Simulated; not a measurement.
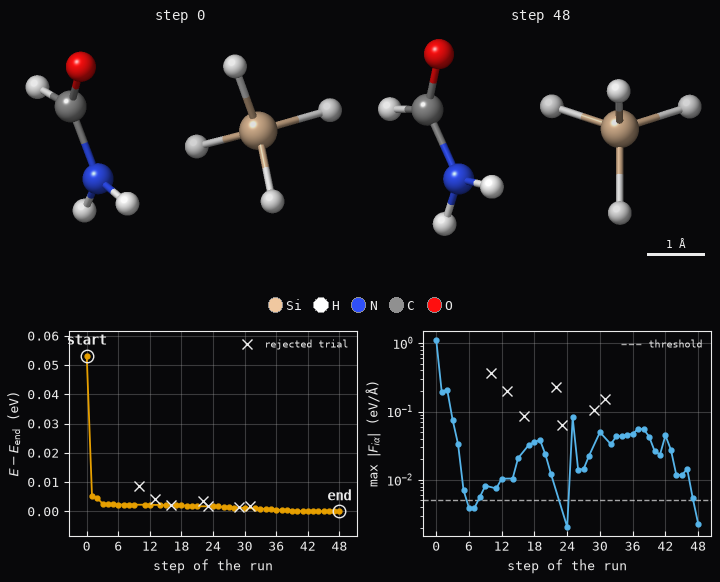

First and last geometry of a relaxation of CH$_{7}$NOSi, with the history of the run. A ball-and-stick model, seen at a tilt.

Computed with RKS PBE0-D4/def2-TZVP.

The input:
```yaml
crystal:
  periodic: [false, false, false]
  atoms:
    - {symbol: Si, position_ang: [-0.111023, 0.136363, -1.922365]}
    - {symbol: H, position_ang: [1.159586, -0.658168, -1.797655]}
    - {symbol: H, position_ang: [-0.325568, 0.484735, -3.369979]}
    - {symbol: H, position_ang: [-0.019648, 1.390942, -1.104695]}
    - {symbol: H, position_ang: [-1.267860, -0.702844, -1.452991]}
    - {symbol: N, position_ang: [0.397579, -0.666818, 1.317840]}
    - {symbol: C, position_ang: [-0.193006, 0.444090, 1.857317]}
    - {symbol: O, position_ang: [0.393141, 1.461620, 2.183534]}
    - {symbol: H, position_ang: [1.414236, -0.686597, 1.211009]}
    - {symbol: H, position_ang: [-0.136771, -1.513756, 1.123440]}
    - {symbol: H, position_ang: [-1.310666, 0.310433, 1.954445]}
basis:
  gaussian: {orbitals: def2-TZVP}
hamiltonian: {xc: pbe0, dispersion: d4}
relax: {f_tol: 0.005, max_steps: 200}
```

Launched with:
```bash
dft run in.yaml --threads 4 --pin off --events-out ev --progress --plain --max-ram 9574MiB
```

Question: Read the history and describe the run.

Answer: It converged. The energy falls by 0.053 eV in 41 accepted moves (48 points after the start). The largest force component goes from 1.1 to 0.0023 eV/Å. The line search rejected the trial steps at points 10, 13, 16, 22, 23, 29, 31 of the run, counted from 0. The forces were under the threshold at step 6 (counted from 0), but the run went on from there. The largest moves after the best rigid fit, 0.75 Å, are those of H4 and H5. Largest moves by element: H 0.75 Å, O 0.56 Å, C 0.22 Å, N 0.17 Å, Si 0.05 Å. Some distances before and after: C7–H11 1.130 → 1.107 Å, Si1–H4 1.500 → 1.483 Å, Si1–H2 1.504 → 1.487 Å, N6–H10 1.020 → 1.004 Å. Cost: 74 s on 4 threads of Intel Xeon Platinum 8488C, on a shared host.

Limits of the set-up: the start holds two separate molecules, 2.9 Å apart at their closest, whose relative position is a soft coordinate.
